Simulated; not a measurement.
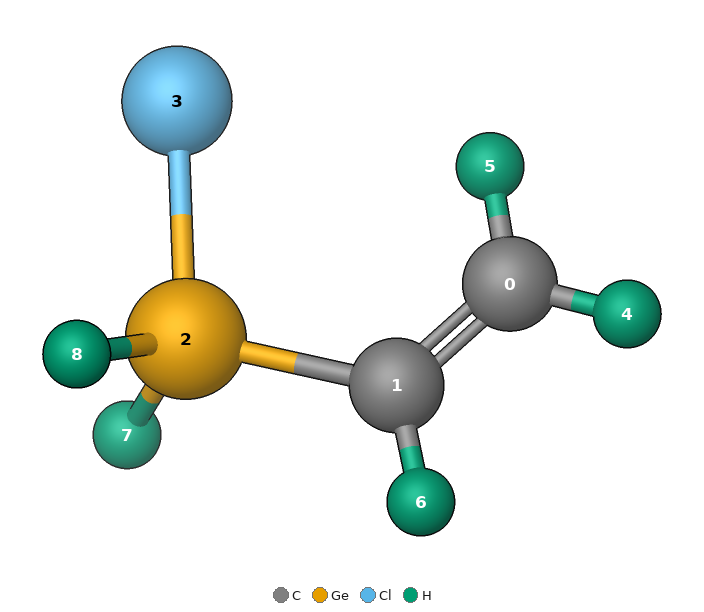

Starting geometry of the run. Atoms are numbered from 0, in the order of the input.

The calculation was set up as follows.

```yaml
crystal:
  periodic: [false, false, false]
  atoms:
    - {symbol: C, position_ang: [-0.039147, 1.284982, -0.892255]}
    - {symbol: C, position_ang: [0.691032, 0.417670, -0.204823]}
    - {symbol: Ge, position_ang: [-0.055814, -1.094411, 0.736842]}
    - {symbol: Cl, position_ang: [-2.194189, -1.061067, 0.434439]}
    - {symbol: H, position_ang: [0.414113, 2.125022, -1.410448]}
    - {symbol: H, position_ang: [-1.118401, 1.191370, -0.965495]}
    - {symbol: H, position_ang: [1.770795, 0.544198, -0.154211]}
    - {symbol: H, position_ang: [0.445335, -2.437527, 0.185473]}
    - {symbol: H, position_ang: [0.174777, -1.016437, 2.253377]}
basis:
  gaussian: {orbitals: "6-31G*"}
hamiltonian: {xc: {name: BLYP}, dispersion: d3bj}
md: {timestep: 2 fs, n_steps: 50, ensemble: nvt_langevin, temperature: 1000, initial_velocities: maxwell_boltzmann, friction: 0.01, seed: 977}
```

It was started with:

```sh
dft run in.yaml --threads 4 --pin off --events-out ev --progress --plain --max-ram 10444MiB
```

What the program printed (its end):

```
mean field -71188.03843415 eV, -2616.1121594695 hartree, gradient 2.8e-5 eV, S^2 0.000000; 1 other end points of the search recorded, 0 dependent functions left out
the calculation of the forces begins
reference -71188.03876034 eV, -2616.1121714568 hartree; 33, 33 occupied and 61, 61 virtual orbitals, 1140 factors
md step    50: t =   100.00 fs  T =   791.4 K  F+E_penalty+E_count = -71188.48615417 eV  E_kin = 0.920721 eV  (29 SCF iters, 5 dispersion substeps)
Total energy: -71188.48648036 eV, -2616.1286248641 hartree
Atom 0 at    -0.433598     0.959140    -1.234767 Å, force     0.275471     0.398388     0.265826 eV/Å
Atom 1 at     0.416208     0.462902    -0.335408 Å, force     0.145643    -1.207994     1.189029 eV/Å
Atom 2 at     0.038652    -1.028557     0.921886 Å, force     0.477954     0.684555    -0.054249 eV/Å
Atom 3 at    -2.062556    -1.447975     0.999469 Å, force    -1.655923     0.242032     0.480144 eV/Å
Atom 4 at    -0.183183     1.831442    -1.863478 Å, force    -0.154430    -0.461365    -0.161516 eV/Å
Atom 5 at    -1.422756     0.512428    -1.242148 Å, force    -0.511492     0.364194    -0.281753 eV/Å
Atom 6 at     1.472999     0.619063    -0.189806 Å, force     0.618613     1.122665    -0.427685 eV/Å
Atom 7 at     0.211351    -2.281655     0.136390 Å, force     1.105570    -1.154034    -0.329159 eV/Å
Atom 8 at     0.707252    -0.938209     2.376727 Å, force    -0.301405     0.011559    -0.680637 eV/Å
Dipole moment:     0.483926     0.243533    -0.104537 e Å
```

Self-consistency was reached.

Timing: the run behind this (9 atoms in its input) took 26 s of wall time on 4 threads of Intel Xeon Platinum 8488C. The host was shared, so the time is rough. The program was a development build.
